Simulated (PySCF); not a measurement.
Run report: CH8B2OSi, excited-state calculation

System: CH8B2OSi.
Method: TDDFT X3LYP/def2-SVPD, vertical, gas phase, core orbitals frozen in the response (PySCF 2.14.0).

The geometry comes from this level: GFN2-xTB. It belongs to a series of runs on one base structure; here: X3LYP/def2-SVPD; 25 states; grid level 1.

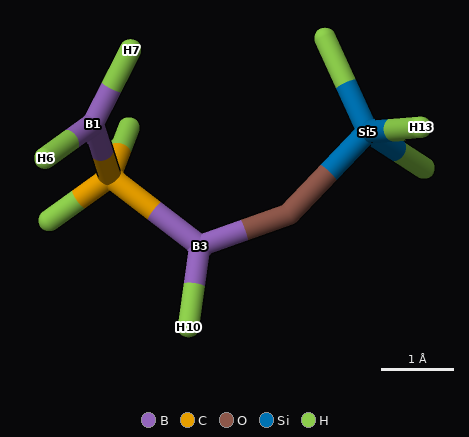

The structure (stick view, seen at a tilt; atoms are numbered from 1 in the order of the input). Bond lengths as drawn: B–C 1.56 to 1.60 Å, B–H 1.17 to 1.18 Å, B–O 1.32 Å, C–H 1.09 Å, H–Si 1.46 to 1.47 Å and O–Si 1.62 Å.

**Input**
```
{"job": {"kind": "uv", "xc": "X3LYP", "basis": "def2-SVPD", "nstates": 25, "ntriplets": 2, "tda": false, "grid": 1}, "charge": 0, "multiplicity": 1}
B     -1.978966     0.410948     0.381902
C     -1.182073    -0.899046     0.112867
B      0.079288    -0.827923     1.098254
O      1.173167    -0.176912     0.764009
Si     2.049138     0.760609    -0.217897
H     -2.771229     0.452924     1.243115
H     -1.762722     1.375938    -0.245430
H     -0.812977    -0.957402    -0.910187
H     -1.752724    -1.796156     0.342280
H      0.052673    -1.351549     2.154207
H      3.235816    -0.047020    -0.494947
H      1.349306     1.099345    -1.459642
H      2.316916     1.956732     0.577964
```

The first line tells a small driver script what to run in PySCF; the rest is the geometry in Å.

Machine: 1 CPU thread, shared host.

Run as:
```bash
OMP_NUM_THREADS=1 python <driver script> task.json out
```

**Log**
```
final grid: 46912 points
cycle   1  E = -456.9698880338  dE =  2.966e-01  |g| = 7.466e-01  |ddm| = 5.474e+00
cycle   2  E = -456.7682517537  dE =  2.016e-01  |g| = 1.256e+00  |ddm| = 2.106e+00
cycle   3  E = -457.0774155138  dE = -3.092e-01  |g| = 1.325e-01  |ddm| = 1.313e+00
cycle   4  E = -457.0810558313  dE = -3.640e-03  |g| = 4.909e-02  |ddm| = 2.257e-01
cycle   5  E = -457.0816669991  dE = -6.112e-04  |g| = 7.417e-03  |ddm| = 7.732e-02
cycle   6  E = -457.0816837960  dE = -1.680e-05  |g| = 1.802e-03  |ddm| = 1.860e-02
cycle   7  E = -457.0816847804  dE = -9.844e-07  |g| = 3.832e-04  |ddm| = 4.275e-03
cycle   8  E = -457.0816848242  dE = -4.386e-08  |g| = 8.262e-05  |ddm| = 8.373e-04
cycle   9  E = -457.0816848263  dE = -2.043e-09  |g| = 1.403e-05  |ddm| = 1.944e-04
cycle  10  E = -457.0816848263  dE = -5.423e-11  |g| = 4.679e-06  |ddm| = 3.365e-05
converged SCF energy = -457.0816848263

Static polarisability (au): isotropic 69.611, principal 61.270 68.378 79.186

Singlet excitations
state   eV       nm        f      main configurations
  1   5.0254    246.7   0.02804   H->L 0.96
  2   5.6881    218.0   0.00012   H-1->L 0.97
  3   6.0985    203.3   0.00450   H-2->L 0.73, H-3->L 0.13, H-4->L 0.09
  4   6.5662    188.8   0.00548   H->L+1 0.74, H->L+2 0.18
  5   6.9248    179.0   0.02402   H->L+2 0.44, H-3->L 0.24, H->L+1 0.14
  6   6.9647    178.0   0.03136   H-3->L 0.54, H->L+2 0.27, H->L+1 0.08
  7   7.2186    171.8   0.00435   H-4->L 0.85
  8   7.5017    165.3   0.02556   H->L+3 0.94
  9   7.8130    158.7   0.00370   H-5->L 0.33, H-1->L+1 0.32, H-1->L+2 0.27
 10   7.8632    157.7   0.03751   H-2->L+1 0.83
 11   7.9321    156.3   0.00900   H->L+4 0.88
 12   7.9912    155.2   0.00729   H-1->L+1 0.42, H-5->L 0.40
 13   8.0296    154.4   0.03113   H->L+5 0.78
 14   8.0687    153.7   0.00315   H-1->L+2 0.66, H-1->L+1 0.17, H-5->L 0.09
 15   8.2283    150.7   0.03771   H->L+6 0.68, H-2->L+2 0.25
 16   8.3084    149.2   0.07590   H-2->L+2 0.36, H-3->L+1 0.27, H->L+7 0.13
 17   8.3529    148.4   0.01762   H-3->L+1 0.51, H-2->L+2 0.19, H->L+6 0.10
 18   8.4209    147.2   0.00990   H->L+7 0.81
 19   8.6434    143.4   0.01862   H-1->L+3 0.42, H-2->L+3 0.40
 20   8.6685    143.0   0.02423   H-1->L+3 0.45, H-2->L+3 0.41
 21   8.7022    142.5   0.03803   H-6->L 0.73
 22   8.7804    141.2   0.01652   H->L+8 0.61, H-3->L+2 0.21
 23   8.8590    140.0   0.00443   H-4->L+1 0.70, H-6->L 0.08
 24   8.8731    139.7   0.04387   H-3->L+2 0.61, H->L+8 0.29
 25   9.0204    137.4   0.06455   H-1->L+4 0.86

Triplet excitations (Tamm-Dancoff, eV): 4.4554 5.1248
```

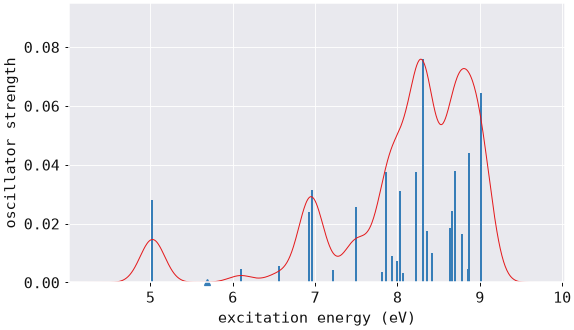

Computed excitations as sticks (degenerate states added up, dark ones marked on the axis), with a Gaussian envelope of 0.35 eV full width at half maximum, scaled to the tallest. Of the 25 states the lowest lies at 5.03 eV (f = 0.028); the strongest line is at 8.31 eV, or 149 nm (f = 0.076).

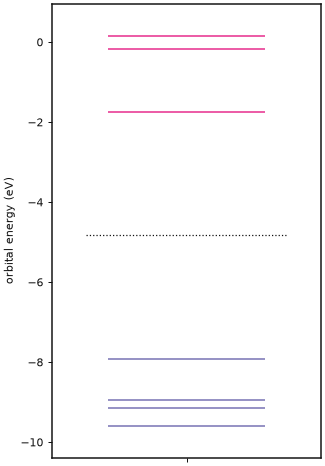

Orbital energies near the frontier; the dotted line parts filled from empty levels, and levels within 0.02 eV of each other stand side by side. Highest filled −7.91 eV, lowest empty −1.74 eV, 6.17 eV apart.

**Results in brief**

| quantity | value |
| --- | --- |
| outcome | converged |
| total energy | −457.081685 hartree |
| HOMO | −7.91 eV |
| LUMO | −1.74 eV |
| dipole moment | 1.18 D |
| mean polarisability | 69.61 a.u. |
| lowest singlet excitation | 5.03 eV |
| wall time | 21 s |
| peak memory | 0.79 GiB |

Settings chosen away from the usual ones: X3LYP/def2-SVPD; 25 states; grid level 1.

Hardware used: one thread of Arm Neoverse V1. The machine was shared with other jobs.
